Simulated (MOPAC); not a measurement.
# C6H9ClO2Si (SMILES C=C[Si]1(CCl)OC=CCO1) at MNDOD (COSMO toluene, half life 100 fs)

We compute a short trajectory of C6H9ClO2Si. 

The results are computed with MOPAC 23.2.5.

3 further runs of the same task are left out: 1 that didn't finish, 2 set aside as unsound or not needed.

**1. Starting point**

C6H9ClO2Si: 19 atoms, total charge 0, spin state singlet. SMILES: `C=C[Si]1(CCl)OC=CCO1`. All atoms were displaced at random from a relaxed shape. The run starts from this shape.

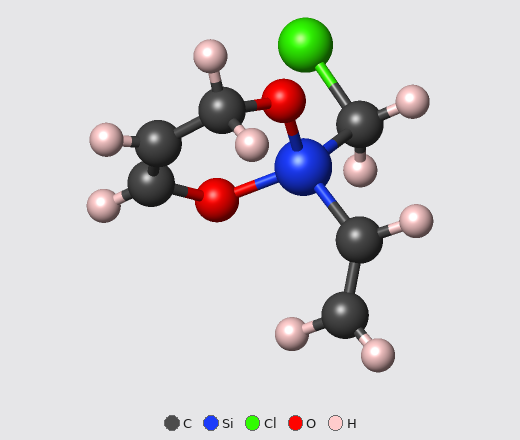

Viewed from a chosen angle; carbon dark grey, silicon blue, chlorine green, oxygen red, hydrogen pink.

**2. Molecular dynamics at MNDOD (COSMO toluene, half life 100 fs)**

Input file job.mop:

```
MNDOD DRC=100 SINGLET CYCLES=25 T-PRIORITY=0.5 EPS=2.37 AUX(PRECISION=9) THREADS=1
C6H9ClO2Si
C=C[Si]1(CCl)OC=CCO1
C 2.546169 1 -0.743594 1 0.589770 1
C 1.600918 1 0.159727 1 0.918855 1
Si 0.220936 1 0.701053 1 -0.169555 1
C 0.460721 1 2.492549 1 -0.690361 1
Cl -1.037030 1 3.016529 1 -1.588715 1
O -0.021035 1 -0.370370 1 -1.457770 1
C -1.090093 1 -1.417668 1 -1.296126 1
C -1.854766 1 -1.543917 1 -0.169178 1
C -1.845468 1 -0.761655 1 0.963433 1
O -1.176265 1 0.536539 1 0.763305 1
H 2.436636 1 -1.253464 1 -0.415603 1
H 3.340410 1 -0.983288 1 1.154680 1
H 1.779890 1 0.790341 1 1.835584 1
H 0.567921 1 3.159989 1 0.120027 1
H 1.296693 1 2.437513 1 -1.435260 1
H -1.107865 1 -1.934912 1 -2.200634 1
H -2.502733 1 -2.328716 1 -0.275810 1
H -2.829101 1 -0.580037 1 1.340612 1
H -1.234668 1 -1.152645 1 1.786864 1
```

Launch:

```sh
$ mopac job.mop
```

job.out:

```text
MOPAC v23.2.5
MNDOD CALCULATION RESULTS

 *  MNDOD      - The MNDOD Hamiltonian to be used
 *  SINGLET    - SPIN STATE DEFINED AS A SINGLET
 *  EPS=2.37   - USE COSMO IMPLICIT SOLVATION MODEL
 *  DRC=       - HALF-LIFE FOR KINETIC ENERGY LOSS =   100.00 *10**(-15) SECONDS
 *  THREADS=1  - MULTI-THREADING NOT USED
 *  CYCLES=    - DO A MAXIMUM OF 25 STEPS
 *  AUX        - OUTPUT AUXILIARY INFORMATION
 *  T-PRIOR    - TIME TAKES PRIORITY IN DRC
MNDOD DRC=100 SINGLET CYCLES=25 T-PRIORITY=0.5 EPS=2.37 AUX(PRECISION=9) THREADS=1
 C6H9ClO2Si
 C=C[Si]1(CCl)OC=CCO1
   ATOM   CHEMICAL          X               Y               Z
  NUMBER   SYMBOL      (ANGSTROMS)     (ANGSTROMS)     (ANGSTROMS)

     1       C          2.54616900  *  -0.74359400  *   0.58977000  *
     2       C          1.60091800  *   0.15972700  *   0.91885500  *
     3      Si          0.22093600  *   0.70105300  *  -0.16955500  *
     4       C          0.46072100  *   2.49254900  *  -0.69036100  *
     5      Cl         -1.03703000  *   3.01652900  *  -1.58871500  *
     6       O         -0.02103500  *  -0.37037000  *  -1.45777000  *
     7       C         -1.09009300  *  -1.41766800  *  -1.29612600  *
     8       C         -1.85476600  *  -1.54391700  *  -0.16917800  *
     9       C         -1.84546800  *  -0.76165500  *   0.96343300  *
    10       O         -1.17626500  *   0.53653900  *   0.76330500  *
    11       H          2.43663600  *  -1.25346400  *  -0.41560300  *
    12       H          3.34041000  *  -0.98328800  *   1.15468000  *
    13       H          1.77989000  *   0.79034100  *   1.83558400  *
    14       H          0.56792100  *   3.15998900  *   0.12002700  *
    15       H          1.29669300  *   2.43751300  *  -1.43526000  *
    16       H         -1.10786500  *  -1.93491200  *  -2.20063400  *
    17       H         -2.50273300  *  -2.32871600  *  -0.27581000  *
    18       H         -2.82910100  *  -0.58003700  *   1.34061200  *
    19       H         -1.23466800  *  -1.15264500  *   1.78686400  *

          CARTESIAN COORDINATES

    NO.       ATOM           X           Y           Z

     1         C          2.5462     -0.7436      0.5898
     2         C          1.6009      0.1597      0.9189
     3        Si          0.2209      0.7011     -0.1696
     4         C          0.4607      2.4925     -0.6904
     5        Cl         -1.0370      3.0165     -1.5887
     6         O         -0.0210     -0.3704     -1.4578
     7         C         -1.0901     -1.4177     -1.2961
     8         C         -1.8548     -1.5439     -0.1692
     9         C         -1.8455     -0.7617      0.9634
    10         O         -1.1763      0.5365      0.7633
    11         H          2.4366     -1.2535     -0.4156
    12         H          3.3404     -0.9833      1.1547
    13         H          1.7799      0.7903      1.8356
    14         H          0.5679      3.1600      0.1200
    15         H          1.2967      2.4375     -1.4353
    16         H         -1.1079     -1.9349     -2.2006
    17         H         -2.5027     -2.3287     -0.2758
    18         H         -2.8291     -0.5800      1.3406
    19         H         -1.2347     -1.1526      1.7869

           Empirical Formula: C6 H9 O2 Si Cl  =    19 atoms

      MOLECULAR POINT GROUP   :   C1

 SINGLET STATE CALCULATION

      RHF CALCULATION, NO. OF DOUBLY OCCUPIED LEVELS = 28

           DAMPING FACTOR FOR KINETIC ENERGY =  100.000000

 TIME PRIORITY, INTERVAL = 0.50 FEMTOSECONDS

 FEMTOSECONDS  POINT  POTENTIAL + KINETIC  =   TOTAL     ERROR    REF%   MOVEMENT
     0.000       1   -73.39384    0.00000   -73.39384   0.00000     1   %  0.0000
     0.500       5   -75.25232    1.85690   -73.39541   0.00141     2   %  0.0268
     1.000       5   -80.28060    6.87867   -73.40193   0.01081     3   %  0.1051
     1.500      14   -86.40279   12.95567   -73.44712   0.00231     4   %  0.2258
     2.000      19   -92.21880   18.71343   -73.50537   0.00130     5   %  0.3798
     2.500      24   -96.41911   22.83790   -73.58122  -0.00056     6   %  0.5541
     3.000      29   -98.69518   25.02915   -73.66603  -0.00115     7   %  0.7361
     3.500      34   -99.51465   25.76945   -73.74520   0.00829     8   %  0.9142
     4.000      39   -99.71755   25.88349   -73.83406   0.00903     9   %  1.0792
     4.500      43  -100.15899   26.23037   -73.92862   0.00475    10   %  1.2242
     5.000      47  -101.47031   27.44425   -74.02606   0.00059    11   %  1.3454
     5.500      52  -103.79338   29.66887   -74.12451   0.00182    12   %  1.4419
     6.000      56  -106.79468   32.56164   -74.23304   0.00215    13   %  1.5155
     6.500      61  -109.72761   35.37632   -74.35128   0.00280    14   %  1.5709
     7.000      66  -111.59258   37.11438   -74.47819   0.00260    15   %  1.6147
     7.500      71  -111.41155   36.80179   -74.60975  -0.00026    16   %  1.6549
     8.000      76  -108.61273   33.88015   -74.73258  -0.00083    17   %  1.7003
     8.500      81  -103.35922   28.52105   -74.83818   0.00045    18   %  1.7575
     9.000      86   -96.76584   21.84222   -74.92362   0.00015    19   %  1.8307
     9.500      91   -90.55726   15.56924   -74.98801  -0.00199    20   %  1.9176
    10.000      95   -86.43375   11.40074   -75.03301  -0.00274    21   %  2.0054
    10.500      99   -85.25766   10.19509   -75.06257   0.00376    22   %  2.0878
    11.000     102   -86.71698   11.61511   -75.10186   0.00233    23   %  2.1694
    11.500     107   -89.60755   14.45982   -75.14773   0.00248    24   %  2.2543
    12.000     112   -92.53481   17.32723   -75.20758  -0.00111    25   %  2.3424

 *                    *
 * JOB ENDED NORMALLY *
 *                    *

 TOTAL JOB TIME:             1.98 SECONDS

 == MOPAC DONE ==
```

It took 2.3 s on 1 thread of Arm Neoverse N1, shared host.

Steps, from the record of the run:

```tsv
step	potential energy change (eV)
0	0.0000
1	-0.0806
2	-0.2986
3	-0.5641
4	-0.8163
5	-0.9985
6	-1.0972
7	-1.1327
8	-1.1415
9	-1.1606
10	-1.2175
11	-1.3182
12	-1.4484
13	-1.5756
14	-1.6565
15	-1.6486
16	-1.5272
17	-1.2994
18	-1.0135
19	-0.7443
20	-0.5655
21	-0.5145
22	-0.5777
23	-0.7031
24	-0.8300
```

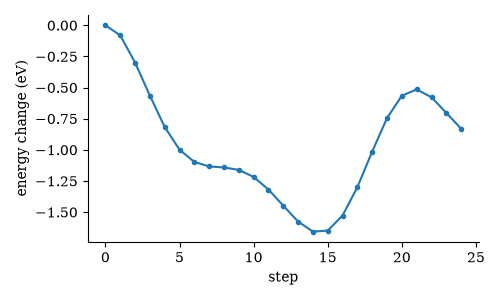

Energy along the run.
